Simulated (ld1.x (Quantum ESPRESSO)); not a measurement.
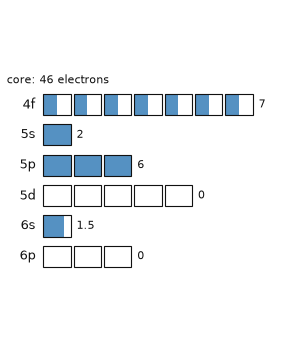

The valence shells of the reference configuration: a box for each of the 2l + 1 orbitals, shaded by the share of the shell that is filled, with the electron count at the right.

Pseudopotential generation: Eu (part 1 of 2)

System: europium (Eu, Z = 63), core [Kr] 4d10, reference valence 4f7 5s2 5p6 5d0 6s1.5 6p0 (an ion of charge +0.5), valence charge 17.
Method: PAW potential, BLYP, fully relativistic, made with ld1.x (Quantum ESPRESSO) 7.5.

### The input
```
 &input
   title='Eu', zed=63., rel=2, dft='BLYP', iswitch=3,
   config='[Xe] 4f7 5d0 6s1.5 6p0', rel_dist='average',
   nld=7, rlderiv=4.55, eminld=-5.0, emaxld=5.0, deld=0.02
 /
 &inputp
   pseudotype=3, lpaw=.true., tm=.true., lloc=-1, rcloc=3.55,
   nlcc=.false.,
   which_augfun='PSQ', rmatch_augfun_nc=.true.,
   file_pseudopw='Eu.UPF', file_wfcaegen='ae.wfc', file_wfcncgen='nc.wfc', file_beta='beta', file_chi='chi', file_wfcusgen='us.wfc'
 /
8
5S  1  0   2.00   0.00  1.75  2.10  0.0
6S  2  0   1.50   0.00  1.75  2.10  0.0
5P  2  1   6.00   0.00  2.15  2.25  0.0
6P  3  1   0.00   0.00  2.15  2.25  0.0
5D  3  2   0.00   0.00  3.50  4.20  0.0
5D  3  2   0.00   0.25  3.50  4.20  0.0
4F  4  3   7.00   0.00  1.15  1.30  0.0
4F  4  3   0.00   0.80  1.15  1.30  0.0
 &test
   configts(1)='4f7 5s2 5p6 5d0 6s1.5 6p0'
 /
```

### Input of the test run
```
 &input
   title='Eu', zed=63., rel=2, dft='BLYP', iswitch=2,
   config='[Xe] 4f7 5d0 6s1.5 6p0', rel_dist='average'
 /
 &test
   file_pseudo='Eu.UPF', nconf=8,
   configts(1)='4f7 5s2 5p6 5d0 6s1.5 6p0',
   configts(2)='4f7 5s2 5p6 5d0 6s2 6p0',
   configts(3)='4f7 5s2 5p6 5d0 6s1 6p0',
   configts(4)='4f7 5s2 5p6 5d0 6s0 6p0',
   configts(5)='4f7 5s2 5p5 5d0 6s2 6p0',
   configts(6)='4f5 5s2 5p6 5d0 6s0 6p0',
   configts(7)='4f7 5s2 5p6 5d0 6s0 6p2',
   configts(8)='4f7 5s1 5p6 5d0 6s2 6p0'
 /
```

Launched with:
```bash
ld1.x < Eu.in > Eu.out
```

### Output
```
     Program LD1 v.7.5
     --------------------------- All-electron run ----------------------------

     Eu
     dirac relativistic calculation

     atomic number is 63.00
     dft =BLYP   lsd =0 sic =0 latt =0  beta=0.20 tr2=1.0E-14
     Exchange-correlation= BLYP
                           (   1   3   1   3   0   0   0)
     mesh =1261 r(mesh) = 100.16965 a.u. xmin = -7.00 dx = 0.01250
     1 Ry =  13.60569312 eV, c = 137.03599908

     n l j   nl                  e(Ry)          e(Ha)          e(eV)
     Spin orbit split results
     1 0 0.5 1S 1( 2.00)     -3552.2344     -1776.1172    -48330.6117
     2 0 0.5 2S 1( 2.00)      -583.2047      -291.6023     -7934.9040
     2 1 0.5 2P 1( 2.00)      -553.2961      -276.6480     -7527.9765
     2 1 1.5 2P 1( 4.00)      -505.6465      -252.8233     -6879.6712
     3 0 0.5 3S 1( 2.00)      -128.4743       -64.2372     -1747.9821
     3 1 0.5 3P 1( 2.00)      -115.5624       -57.7812     -1572.3065
     3 1 1.5 3P 1( 4.00)      -105.8507       -52.9254     -1440.1727
     4 0 0.5 4S 1( 2.00)       -25.6535       -12.8267      -349.0331
     4 1 0.5 4P 1( 2.00)       -20.6682       -10.3341      -281.2054
     4 1 1.5 4P 1( 4.00)       -18.5226        -9.2613      -252.0123
     3 2 1.5 3D 1( 4.00)       -83.5103       -41.7552     -1136.2161
     3 2 2.5 3D 1( 6.00)       -81.3970       -40.6985     -1107.4629
     5 0 0.5 5S 1( 2.00)        -3.4801        -1.7400       -47.3490
     5 1 0.5 5P 1( 2.00)        -2.1452        -1.0726       -29.1874
     5 1 1.5 5P 1( 4.00)        -1.8655        -0.9327       -25.3812
     4 2 1.5 4D 1( 4.00)       -10.3193        -5.1597      -140.4018
     4 2 2.5 4D 1( 6.00)        -9.9345        -4.9673      -135.1658
     4 3 2.5 4F 1( 3.00)        -0.4260        -0.2130        -5.7957
     4 3 3.5 4F 1( 4.00)        -0.3807        -0.1903        -5.1791
     5 2 1.5 5D 1( 0.00)        -0.3113        -0.1557        -4.2356
     5 2 2.5 5D 1( 0.00)        -0.2960        -0.1480        -4.0273
     6 0 0.5 6S 1( 1.50)        -0.4363        -0.2181        -5.9355
     6 1 0.5 6P 1( 0.00)        -0.2407        -0.1204        -3.2750
     6 1 1.5 6P 1( 0.00)        -0.2210        -0.1105        -3.0074
     Averaged results
     1 0     1S 1( 2.00)     -3552.2344     -1776.1172    -48330.6117
     2 0     2S 1( 2.00)      -583.2047      -291.6023     -7934.9040
     2 1     2P 1( 6.00)      -521.5297      -260.7648     -7095.7730
     3 0     3S 1( 2.00)      -128.4743       -64.2372     -1747.9821
     3 1     3P 1( 6.00)      -109.0880       -54.5440     -1484.2173
     4 0     4S 1( 2.00)       -25.6535       -12.8267      -349.0331
     4 1     4P 1( 6.00)       -19.2378        -9.6189      -261.7433
     3 2     3D 1(10.00)       -82.2424       -41.1212     -1118.9642
     5 0     5S 1( 2.00)        -3.4801        -1.7400       -47.3490
     5 1     5P 1( 6.00)        -1.9587        -0.9794       -26.6499
     4 2     4D 1(10.00)       -10.0884        -5.0442      -137.2602
     4 3     4F 1( 7.00)        -0.4001        -0.2000        -5.4433
     5 2     5D 1( 0.00)        -0.3021        -0.1511        -4.1106
     6 0     6S 1( 1.50)        -0.4363        -0.2181        -5.9355
     6 1     6P 1( 0.00)        -0.2276        -0.1138        -3.0966

     final scf error:  6.0E-15 reached in  33 iterations

     Etot =  -21705.780352 Ry,  -10852.890176 Ha, -295322.186467 eV

     Ekin =   23605.817156 Ry,   11802.908578 Ha,  321173.504144 eV
     Encl =  -53253.829297 Ry,  -26626.914648 Ha, -724555.259034 eV
     Eh   =    8430.124258 Ry,    4215.062129 Ha,  114697.683643 eV
     Exc  =    -487.892470 Ry,    -243.946235 Ha,   -6638.115220 eV

     normalization and overlap integrals

     s(1S/1S) =  1.000000  <r> =   0.0223  <r2> =    0.0007  r(max) =   0.0142
     s(2S/2S) =  1.000000  <r> =   0.0946  <r2> =    0.0106  r(max) =   0.0806
     s(2P/2P) =  1.000000  <r> =   0.0791  <r2> =    0.0077  r(max) =   0.0612
     s(2P/2P) =  1.000000  <r> =   0.0858  <r2> =    0.0090  r(max) =   0.0668
     s(3S/3S) =  1.000000  <r> =   0.2492  <r2> =    0.0711  r(max) =   0.2304
     s(3P/3P) =  1.000000  <r> =   0.2388  <r2> =    0.0663  r(max) =   0.2164
     s(3P/3P) =  1.000000  <r> =   0.2517  <r2> =    0.0735  r(max) =   0.2275
     s(4S/4S) =  1.000000  <r> =   0.5660  <r2> =    0.3618  r(max) =   0.5256
     s(4P/4P) =  1.000000  <r> =   0.5791  <r2> =    0.3818  r(max) =   0.5323
     s(4P/4P) =  1.000000  <r> =   0.6085  <r2> =    0.4213  r(max) =   0.5595
     s(3D/3D) =  1.000000  <r> =   0.2236  <r2> =    0.0589  r(max) =   0.1817
     s(3D/3D) =  1.000000  <r> =   0.2276  <r2> =    0.0609  r(max) =   0.1863
     s(5S/5S) =  1.000000  <r> =   1.3812  <r2> =    2.1492  r(max) =   1.2298
     s(5P/5P) =  1.000000  <r> =   1.5629  <r2> =    2.7814  r(max) =   1.3423
     s(5P/5P) =  1.000000  <r> =   1.6639  <r2> =    3.1560  r(max) =   1.4288
     s(4D/4D) =  1.000000  <r> =   0.6482  <r2> =    0.4880  r(max) =   0.5666
     s(4D/4D) =  1.000000  <r> =   0.6587  <r2> =    0.5039  r(max) =   0.5737
     s(4F/4F) =  1.000000  <r> =   0.9640  <r2> =    1.2937  r(max) =   0.5882
     s(4F/4F) =  1.000000  <r> =   0.9851  <r2> =    1.3654  r(max) =   0.5956
     s(5D/5D) =  1.000000  <r> =   2.9895  <r2> =   10.9555  r(max) =   2.1051
     s(5D/5D) =  1.000000  <r> =   3.0847  <r2> =   11.6703  r(max) =   2.1584
     s(6S/6S) =  1.000000  <r> =   4.0247  <r2> =   18.3213  r(max) =   3.4707
     s(6P/6P) =  1.000000  <r> =   5.2007  <r2> =   30.7848  r(max) =   4.4011
     s(6P/6P) =  1.000000  <r> =   5.4971  <r2> =   34.3526  r(max) =   4.6850

     ------------------------ End of All-electron run ------------------------

     --------------------- Generating PAW atomic setup --------------------

      Generating local potential from pseudized AE potential:
      Matching radius rcloc =   3.5500

      Local pseudo, rcloc= 3.514 Estimated cut-off energy=     1.91 Ry

      Computing core charge for PAW:

       r > 0.87 : true rho core
       r < 0.87 : rho core = a sin(br)/r    a=  34.79  b=   3.07

      Integrated core pseudo-charge :  13.00

     Fully relativistic calculation: |psi|^2

     Wfc 5S LC norm =  0.99974944 SC norm =  0.00025056 missing  0.00000000
     Speed at rcutus      0.530 a.u.,  v/c =  0.003867,  (v/c)^2 = -0.00001495

     Wfc 6S LC norm =  0.99997066 SC norm =  0.00002852 missing  0.00000082
     Speed at rcutus      0.339 a.u.,  v/c =  0.002472,  (v/c)^2 =  0.00000611

     Wfc 5P LC norm =  0.99980470 SC norm =  0.00019530 missing  0.00000000
     Speed at rcutus      0.248 a.u.,  v/c =  0.001812,  (v/c)^2 = -0.00000328

     Wfc 5P LC norm =  0.99982692 SC norm =  0.00017308 missing  0.00000000
     Speed at rcutus      0.114 a.u.,  v/c =  0.000831,  (v/c)^2 =  0.00000069

     Wfc 6P LC norm =  0.99998278 SC norm =  0.00001712 missing  0.00000010
     Speed at rcutus      0.163 a.u.,  v/c =  0.001188,  (v/c)^2 =  0.00000141

     Wfc 6P LC norm =  0.99998435 SC norm =  0.00001389 missing  0.00000176
     Speed at rcutus      0.092 a.u.,  v/c =  0.000669,  (v/c)^2 =  0.00000045

     Wfc 5D LC norm =  0.99994462 SC norm =  0.00005537 missing  0.00000001
     Speed at rcutus      0.196 a.u.,  v/c =  0.001431,  (v/c)^2 =  0.00000205

     Wfc 5D LC norm =  0.99994811 SC norm =  0.00005100 missing  0.00000089
     Speed at rcutus      0.207 a.u.,  v/c =  0.001513,  (v/c)^2 =  0.00000229

     Wfc 4F LC norm =  0.99952982 SC norm =  0.00047018 missing  0.00000000
     Speed at rcutus      1.548 a.u.,  v/c =  0.011293,  (v/c)^2 =  0.00012754

     Wfc 4F LC norm =  0.99954084 SC norm =  0.00045914 missing  0.00000002
     Speed at rcutus      1.565 a.u.,  v/c =  0.011424,  (v/c)^2 =  0.00013051
      Wfc-us  5S rcutus= 2.079  Estimated cut-off energy=    12.52 Ry
      Wfc-us  6S rcutus= 2.079  Estimated cut-off energy=    24.76 Ry
      Wfc-us  5P rcutus= 2.241  Estimated cut-off energy=    16.69 Ry
      Wfc-us  5P rcutus= 2.241  Estimated cut-off energy=    16.48 Ry
      Wfc-us  6P rcutus= 2.241  Estimated cut-off energy=    29.76 Ry
      Wfc-us  6P rcutus= 2.241  Estimated cut-off energy=    27.82 Ry
      Wfc-us  5D rcutus= 4.187  Estimated cut-off energy=     6.68 Ry
      Wfc-us  5D rcutus= 4.187  Estimated cut-off energy=     6.66 Ry
      Wfc-us  5D rcutus= 4.187  Estimated cut-off energy=    12.25 Ry
      Wfc-us  5D rcutus= 4.187  Estimated cut-off energy=    12.16 Ry
      Wfc-us  4F rcutus= 1.293  Estimated cut-off energy=    94.48 Ry
      Wfc-us  4F rcutus= 1.293  Estimated cut-off energy=    94.39 Ry
      Wfc-us  4F rcutus= 1.293  Estimated cut-off energy=   114.82 Ry
      Wfc-us  4F rcutus= 1.293  Estimated cut-off energy=   112.42 Ry

     Required augmentation: PSQ   radius:    4.200000

     Q pseudized with Bessel functions
     Expected ecutrho=     459.8006 due to l1=  3   l2=  3

     Estimated PAW energy = -645.879614 Ryd

     The PAW screened D coefficients
    -1.38511    -0.20518     0.00000     0.00000     0.00000     0.00000
     0.00000     0.00000     0.00000     0.00000     0.00000     0.00000
     0.00000     0.00000
    -0.20518    -0.15748     0.00000     0.00000     0.00000     0.00000
     0.00000     0.00000     0.00000     0.00000     0.00000     0.00000
     0.00000     0.00000
     0.00000     0.00000    -2.21148     0.00000    -0.54382     0.00000
     0.00000     0.00000     0.00000     0.00000     0.00000     0.00000
     0.00000     0.00000
     0.00000     0.00000     0.00000    -1.78843     0.00000    -0.43034
     0.00000     0.00000     0.00000     0.00000     0.00000     0.00000
     0.00000     0.00000
     0.00000     0.00000    -0.54382     0.00000    -0.25639     0.00000
     0.00000     0.00000     0.00000     0.00000     0.00000     0.00000
     0.00000     0.00000
     0.00000     0.00000     0.00000    -0.43034     0.00000    -0.14863
     0.00000     0.00000     0.00000     0.00000     0.00000     0.00000
     0.00000     0.00000
     0.00000     0.00000     0.00000     0.00000     0.00000     0.00000
    -0.27928     0.00000    -0.13917     0.00000     0.00000     0.00000
     0.00000     0.00000
     0.00000     0.00000     0.00000     0.00000     0.00000     0.00000
     0.00000    -0.25730     0.00000    -0.13151     0.00000     0.00000
     0.00000     0.00000
     0.00000     0.00000     0.00000     0.00000     0.00000     0.00000
    -0.13917     0.00000    -0.78652     0.00000     0.00000     0.00000
     0.00000     0.00000
     0.00000     0.00000     0.00000     0.00000     0.00000     0.00000
     0.00000    -0.13151     0.00000    -0.66977     0.00000     0.00000
     0.00000     0.00000
     0.00000     0.00000     0.00000     0.00000     0.00000     0.00000
     0.00000     0.00000     0.00000     0.00000    -6.45817     0.00000
    -3.02369     0.00000
     0.00000     0.00000     0.00000     0.00000     0.00000     0.00000
     0.00000     0.00000     0.00000     0.00000     0.00000    -6.41721
     0.00000    -3.03625
     0.00000     0.00000     0.00000     0.00000     0.00000     0.00000
     0.00000     0.00000     0.00000     0.00000    -3.02369     0.00000
    -1.80258     0.00000
     0.00000     0.00000     0.00000     0.00000     0.00000     0.00000
     0.00000     0.00000     0.00000     0.00000     0.00000    -3.03625
     0.00000    -1.78366

     The PAW descreened D coefficients (US)
    -3.26568    -1.02414     0.00000     0.00000     0.00000     0.00000
     0.00000     0.00000     0.00000     0.00000     0.00000     0.00000
     0.00000     0.00000
    -1.02414    -0.66225     0.00000     0.00000     0.00000     0.00000
     0.00000     0.00000     0.00000     0.00000     0.00000     0.00000
     0.00000     0.00000
     0.00000     0.00000    -1.93436     0.00000    -0.85614     0.00000
     0.00000     0.00000     0.00000     0.00000     0.00000     0.00000
     0.00000     0.00000
     0.00000     0.00000     0.00000    -1.80588     0.00000    -0.65320
     0.00000     0.00000     0.00000     0.00000     0.00000     0.00000
     0.00000     0.00000
     0.00000     0.00000    -0.85614     0.00000    -0.44435     0.00000
     0.00000     0.00000     0.00000     0.00000     0.00000     0.00000
     0.00000     0.00000
     0.00000     0.00000     0.00000    -0.65320     0.00000    -0.76889
     0.00000     0.00000     0.00000     0.00000     0.00000     0.00000
     0.00000     0.00000
     0.00000     0.00000     0.00000     0.00000     0.00000     0.00000
     0.63049     0.00000     0.87887     0.00000     0.00000     0.00000
     0.00000     0.00000
     0.00000     0.00000     0.00000     0.00000     0.00000     0.00000
     0.00000     0.53340     0.00000     0.84774     0.00000     0.00000
     0.00000     0.00000
     0.00000     0.00000     0.00000     0.00000     0.00000     0.00000
     0.87887     0.00000    -3.54560     0.00000     0.00000     0.00000
     0.00000     0.00000
     0.00000     0.00000     0.00000     0.00000     0.00000     0.00000
     0.00000     0.84774     0.00000    -2.96341     0.00000     0.00000
     0.00000     0.00000
     0.00000     0.00000     0.00000     0.00000     0.00000     0.00000
     0.00000     0.00000     0.00000     0.00000    -4.25827     0.00000
    -1.48070     0.00000
     0.00000     0.00000     0.00000     0.00000     0.00000     0.00000
     0.00000     0.00000     0.00000     0.00000     0.00000    -4.21072
     0.00000    -1.51307
     0.00000     0.00000     0.00000     0.00000     0.00000     0.00000
     0.00000     0.00000     0.00000     0.00000    -1.48070     0.00000
    -0.82216     0.00000
     0.00000     0.00000     0.00000     0.00000     0.00000     0.00000
     0.00000     0.00000     0.00000     0.00000     0.00000    -1.51307
     0.00000    -0.81440

     ------------------- End of pseudopotential generation -------------------
```

(Continued in part 2.) Outcome of the run: generated.

Run time: the calculation behind this took 10 s of wall time on one thread (processor not recorded).
